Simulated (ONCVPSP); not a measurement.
# An ONCV potential for fluorine, from input to tests

Aim: build the potential from the settings below, then test how well it stands in for the atom: other configurations, scattering, ghost states and the plane-wave cutoff that it needs.

The numbers are computed with ONCVPSP 4.0.1.1 (patched build) (PBE, scalar-relativistic, spin-unpolarised reference atom).

## 1. Settings

The settings as typed:

| Item | Value |
| --- | --- |
| element | fluorine (F, Z = 9) |
| type | optimised norm-conserving Vanderbilt (ONCV) |
| frozen core | [He] |
| valence charge | 7 |
| reference configuration | 2s2 2p5 |
| partial waves | 2s: rc 0.85 bohr, ncon 5, nbas 8, qcut 7.6 1/bohr, 2 projectors, debl 0.4 Ha; 2p: rc 1.15 bohr, ncon 4, nbas 8, qcut 10 1/bohr, 3 projectors, debl 0.9 Ha; d scattering state at 0.38 Ha: rc 0.90 bohr, ncon 3, nbas 8, qcut 12.3 1/bohr, 1 projector |
| local potential | polynomial inside 0.85 bohr (lpopt 3, dvloc0 0 Ha) |
| core correction | polynomial model core, fcfact 0.55 |

The nodes and maxima of the atom's own shells, from an earlier all-electron run, set the scale for the radii.

All-electron outer shells of the reference configuration (PBE, scalar-relativistic, ld1.x):

```csv
shell,level (eV),outermost node (bohr),outermost maximum (bohr)
1s,-663.37,–,0.11
2s,-29.90,0.24,0.76
2p,-11.11,–,0.71
```

## 2. Generating the potential

F.dat

```
# ATOM AND REFERENCE CONFIGURATION
# atsym  z   nc   nv     iexc    psfile
  F 9.00    1    2        4      upf
#
#   n    l    f
    1    0    2.00
    2    0    2.00
    2    1    5.00
#
# PSEUDOPOTENTIAL AND OPTIMIZATION
# lmax
    2
#
#   l,   rc,      ep,       ncon, nbas, qcut
    0    0.85    0.00    5    8    7.60
    1    1.15    0.00    4    8   10.00
    2    0.90    0.38    3    8   12.30
#
# LOCAL POTENTIAL
# lloc, lpopt,  rc(5),   dvloc0
    4    3    0.85    0.00
#
# VANDERBILT-KLEINMAN-BYLANDER PROJECTORs
# l, nproj, debl
    0    2    0.40
    1    3    0.90
    2    1    1.00
#
# MODEL CORE CHARGE
# icmod, fcfact, rcfact
    1    0.55    0.00
#
# LOG DERIVATIVE ANALYSIS
# epsh1, epsh2, depsh
   -3.00    5.00    0.02
#
# OUTPUT GRID
# rlmax, drl
    6.00    0.01
#
# TEST CONFIGURATIONS
# ncnf
    4
# nvcnf
#   n    l    f
    2
    2    0    2.00
    2    1    4.00
#
    2
    2    0    2.00
    2    1    3.00
#
    2
    2    0    2.00
    2    1    2.00
#
    2
    2    0    2.00
    2    1    1.00
#
```

The run is started by

```sh
$ oncvpsp.x < F.dat > F.out
```

What the program wrote to F.out (without the consistency checks and plot data):

```text
ONCVPSP  (Optimized Norm-Conservinng Vanderbilt PSeudopotential)
scalar-relativistic version 4.0.1.1, modified

#   n    l    f        energy (Ha)
    1    0    2.00    -2.4378532E+01
    2    0    2.00    -1.0987895E+00
    2    1    5.00    -4.0834358E-01

Reference configufation results
  iterations    20
  all-electron total energy (Ha)   -9.97443626D+01

Begin loop to  construct optimized pseudo wave functions
and semi-local pseudopoentials for all angular momenta

WARNING wellstate: negative energy specified for n= 3 l=  0
WARNING scattering state with energy  0.25000000
WARNING will be used for the first projector

   Wellstate for l =  0  n =  3
     eigenvalue =   0.2500
     asymptotic potential =   0.7500
     half-point radius =  4.5992

Calculating optimized projector #   1

 for l=   0

    Fraction of norm inside rc  0.430092
    Optimizing pswf for qcut=   7.61 a_B^-1,  ecut=  28.95 Ha
    Residual kinetic energy error=  1.58D-02 Ha

    Energy error per electron        Cutoff
         Ha          eV             Ha
         0.01000     0.27211       33.53
         0.00100     0.02721      173.50
         0.00010     0.00272      220.32
         0.00001     0.00027      248.74

Calculating optimized projector #   2

 for l=   0

    Fraction of norm inside rc  0.043265
    Optimizing pswf for qcut=   7.61 a_B^-1,  ecut=  28.95 Ha
    Residual kinetic energy error=  2.16D-03 Ha

    Energy error per electron        Cutoff
         Ha          eV             Ha
         0.01000     0.27211       14.81
         0.00100     0.02721       34.58
         0.00010     0.00272       97.43
         0.00001     0.00027      249.42

   Wellstate for l =  1  n =  3
     eigenvalue =   0.4917
     asymptotic potential =   0.9917
     half-point radius =  4.1137

   Wellstate for l =  1  n =  4
     eigenvalue =   1.3917
     asymptotic potential =   1.8917
     half-point radius =  4.2205

Calculating optimized projector #   1

 for l=   1

    Fraction of norm inside rc  0.623110
    Optimizing pswf for qcut=  10.01 a_B^-1,  ecut=  50.10 Ha
    Residual kinetic energy error=  8.61D-05 Ha

    Energy error per electron        Cutoff
         Ha          eV             Ha
         0.01000     0.27211       33.41
         0.00100     0.02721       41.97
         0.00010     0.00272       49.59
         0.00001     0.00027      144.84

Calculating optimized projector #   2

 for l=   1

    Fraction of norm inside rc  0.094062
    Optimizing pswf for qcut=  10.01 a_B^-1,  ecut=  50.10 Ha
    Residual kinetic energy error=  3.32D-05 Ha

    Energy error per electron        Cutoff
         Ha          eV             Ha
         0.01000     0.27211       28.11
         0.00100     0.02721       38.49
         0.00010     0.00272       46.70
         0.00001     0.00027       66.00

Calculating optimized projector #   3

 for l=   1

    Fraction of norm inside rc  0.065587
    Optimizing pswf for qcut=  10.01 a_B^-1,  ecut=  50.10 Ha
    Residual kinetic energy error=  6.49D-05 Ha

    Energy error per electron        Cutoff
         Ha          eV             Ha
         0.01000     0.27211       29.52
         0.00100     0.02721       40.53
         0.00010     0.00272       48.67
         0.00001     0.00027       69.38

   Wellstate for l =  2  n =  3
     eigenvalue =   0.3800
     asymptotic potential =   0.8800
     half-point radius =  6.6496

Calculating optimized projector #   1

 for l=   2

    Fraction of norm inside rc  0.000678
    Optimizing pswf for qcut=  12.28 a_B^-1,  ecut=  75.41 Ha
    Residual kinetic energy error=  8.87D-09 Ha

    Energy error per electron        Cutoff
         Ha          eV             Ha
         0.01000     0.27211        1.36
         0.00100     0.02721        5.40
         0.00010     0.00272       16.11
         0.00001     0.00027       32.49

Construct Vanderbilt / Kleinmman-Bylander projectors

B matrix Hermiticity error, ll=   0
   1   2    6.3120E-05

  Orthonormal projector coefficients  1.4077E+03  7.6840E+00

B matrix Hermiticity error, ll=   1
   1   2    4.4739E-05
   1   3   -8.6464E-05
   2   3    2.0791E-05

  Orthonormal projector coefficients -5.0127E+01 -6.2499E+00 -1.6749E+00

Model core correction analysis
  based on d2Exc/dn_idn_j

d2excae - all-electron derivatives

   -4.588595D-02   -3.729279D-02
   -3.776258D-02   -3.498184D-02

d2excps - pseudofunction derivatives with no core correction

   -4.427077D-02   -3.912915D-02
   -3.959822D-02   -3.654460D-02

rms 2nd derivative error    1.717035E-03

Polynomial model core charge

d2excps - pseudofunction derivatives with core correction

   -4.322491D-02   -3.860265D-02
   -3.907175D-02   -3.619854D-02

rms 2nd derivative error    1.731411E-03

Pseudoatom total energy  -24.018133

Diagnostic tests using Vanderbilt-Kleinman-Bylander pseudopotentials
  1 or more projectors used as specified by nproj input data

   l    rcore       rmatch      e in        delta e   norm test  slope test

   0   0.8532584   0.8791652  -1.0987895  -0.0000253   1.0000641   1.0001224
   0   0.8532584   0.8791652   0.2500000   0.0000072   1.0001803   1.0001803

   1   1.1507464   1.1856856  -0.4083436  -0.0000072   1.0000509   1.0000668
   1   1.1507464   1.1856856   0.4916564  -0.0000033   1.0001235   1.0001235
   1   1.1507464   1.1856856   1.3916564  -0.0000029   1.0001704   1.0001704

   2   0.9004558   0.9277956   0.3800000  -0.0000029   1.0000037   1.0000037

 Testing for bound ghosts
   n   l    E NL Schr. Eq   E Basis Diag.   E Cutoff

   1   0       -1.098815       -1.066955    358.44

   2   1       -0.408351       -0.396217    297.86

 Testing for highly-localized positive-energy ghosts
       l    <radius>/rc     E Basis Diag.   E Cutoff

       0        0.264656     1587.076442    358.44  WARNING - GHOST(+)

       1        0.795758       93.671007    297.86  WARNING - GHOST(+)

Test configuration 0

   n   l     f        eae           eps        diff
   1   0  2.0000  -24.37853201
   2   0  2.0000   -1.09878951   -1.09881479   -2.53D-05
   2   1  5.0000   -0.40834358   -0.40835078   -7.20D-06

    Total energies and differences
      AE_ref= -9.97443626D+01  AE_tst= -9.97443626D+01  dif=  0.00D+00
      PS_ref= -2.40181327D+01  PS_tst= -2.40181327D+01  dif= -1.42D-13
      PSP excitation error=  1.42D-13

Test configuration 1

   n   l     f        eae           eps        diff
   1   0  2.0000  -25.14104769
   2   0  2.0000   -1.74146106   -1.74186485   -4.04D-04
   2   1  4.0000   -1.04032161   -1.03872604    1.60D-03

    Total energies and differences
      AE_ref= -9.97443626D+01  AE_tst= -9.90317940D+01  dif=  7.13D-01
      PS_ref= -2.40181327D+01  PS_tst= -2.33060811D+01  dif=  7.12D-01
      PSP excitation error=  5.17D-04

Test configuration 2

   n   l     f        eae           eps        diff
   1   0  2.0000  -26.10145694
   2   0  2.0000   -2.49865894   -2.49791194    7.47D-04
   2   1  3.0000   -1.80083139   -1.79327669    7.55D-03

    Total energies and differences
      AE_ref= -9.97443626D+01  AE_tst= -9.76211871D+01  dif=  2.12D+00
      PS_ref= -2.40181327D+01  PS_tst= -2.18994759D+01  dif=  2.12D+00
      PSP excitation error=  4.52D-03

Test configuration 3

   n   l     f        eae           eps        diff
   1   0  2.0000  -27.24451375
   2   0  2.0000   -3.35182559   -3.34620938    5.62D-03
   2   1  2.0000   -2.67390524   -2.65218205    2.17D-02

    Total energies and differences
      AE_ref= -9.97443626D+01  AE_tst= -9.53928083D+01  dif=  4.35D+00
      PS_ref= -2.40181327D+01  PS_tst= -1.96847780D+01  dif=  4.33D+00
      PSP excitation error=  1.82D-02

Test configuration 4

   n   l     f        eae           eps        diff
   1   0  2.0000  -28.56075320
   2   0  2.0000   -4.28883443   -4.27165812    1.72D-02
   2   1  1.0000   -3.64869436   -3.59960577    4.91D-02

    Total energies and differences
      AE_ref= -9.97443626D+01  AE_tst= -9.22396581D+01  dif=  7.50D+00
      PS_ref= -2.40181327D+01  PS_tst= -1.65655875D+01  dif=  7.45D+00
      PSP excitation error=  5.22D-02
```

Run time: 6.3 s. Hardware: 1 thread of AMD EPYC 7R43, shared host.

The projector energies used in the s channel were -1.099, 0.250 Ha; the program set a typed value aside.

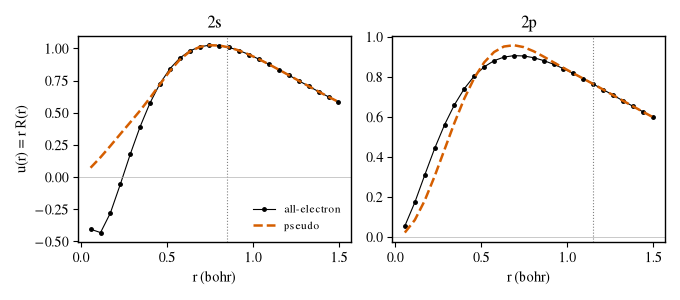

Bound waves of the atom and their pseudo partners (2s, 2p), with the matching radii dotted. The curves join 26 sampled radii.

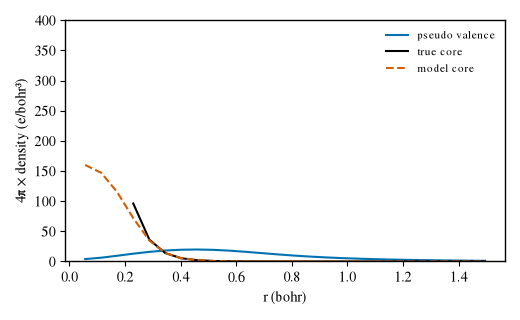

Valence density, true core and model core. The true core is left out near the nucleus, where the program caps it.

## 3. Transferability, from the output's test configurations

The tests as a table, with energies relative to 2s2 2p5.

```csv
valence configuration,charge,ΔE all-electron (eV),error AE − PS (meV)
2s2 2p4,+1,19.390,+14
2s2 2p3,+2,57.775,+123
2s2 2p2,+3,118.412,+495
2s2 2p1,+4,204.215,+1420
```

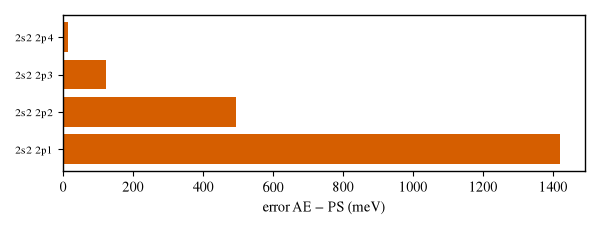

Error of the potential in each test configuration.

## 4. Does it scatter like the atom?

Taken from the files of the generation run. The phase is arctan(r·R′/R) of the radial function R, unwrapped, with energies in Ha. A pole is an energy at which the radial function vanishes at the test radius. The pseudo phase is shifted by a multiple of π to meet the all-electron one at the reference energy. Levels narrower than the energy grid can be missing from the poles. The last column is the largest difference on the grid between −0.5 and +0.5 Ha.

```tsv
channel	radius (bohr)	reference (Ha)	poles AE	poles PS	window around the reference with phases within 0.05 rad (Ha)	largest difference near zero (rad)
s	0.86	-1.10	none	none	the whole range	0.000
p	1.16	-0.41	1.16	1.16	the whole range	0.000
d	0.91	0.38	none	none	the whole range	0.000
```

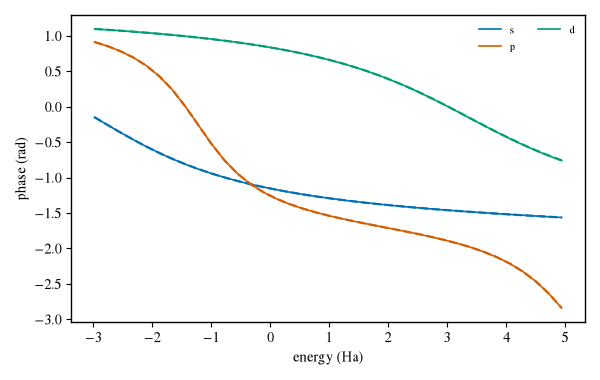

All-electron (solid) and pseudo (dashed) phases against energy.

## 5. Plane-wave cutoff and ghosts

From the same output: the cutoffs (Ha) at which the residual kinetic energy of the hardest occupied pseudo-wave falls to 1 and 0.1 mHa per electron are 174 Ha and 220 Ha.

The program's own ghost test: no bound ghost flagged; GHOST(+) flagged for s at 43186.5 eV, p at 2548.9 eV.

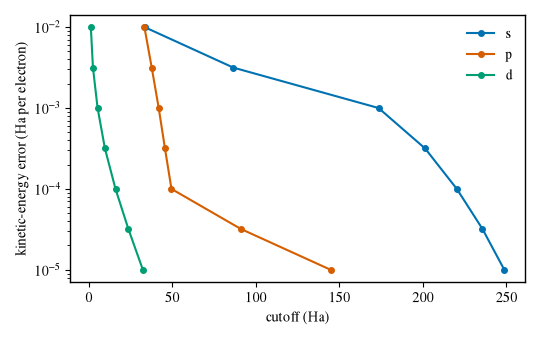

Convergence profile of the first projector's wave in each channel.

## 6. What came out

```
                                                quantity                                                   value
  cutoffs for 1 and 0.1 mHa per electron, occupied waves                                       174 Ha and 220 Ha
                                            bound ghosts                                              none found
                                          GHOST(+) flags  p at 2549 eV (1 near or above the test basis's cutoff)
                            largest test error (AE − PS)                                  +1420 meV, for 2s2 2p1
largest phase difference near zero energy, channels read                                               0.000 rad
 rms error of d²Exc/dn², without and with the model core                                       1.72 and 1.73 mHa
                 projector energies reset by the program                                     s: -1.099, 0.250 Ha
```

In words: The worst unpolarised test, 2s2 2p1, is off by 1420 meV on 204.2 eV; by total energies transferability rates as poor. That test lies far up in energy; among those under 40 eV, nearer to bonding, the largest error is 14 meV. It counts as very hard, with 174 Ha needed at the looser tolerance. At the looser tolerance the 2s wave is the slowest; 2p needs 42 Ha. No bound ghost shows below the valence levels. Near zero energy the phases of the channels with partial waves agree within 0.001 rad. The program also flags highly localised states, GHOST(+) (p).
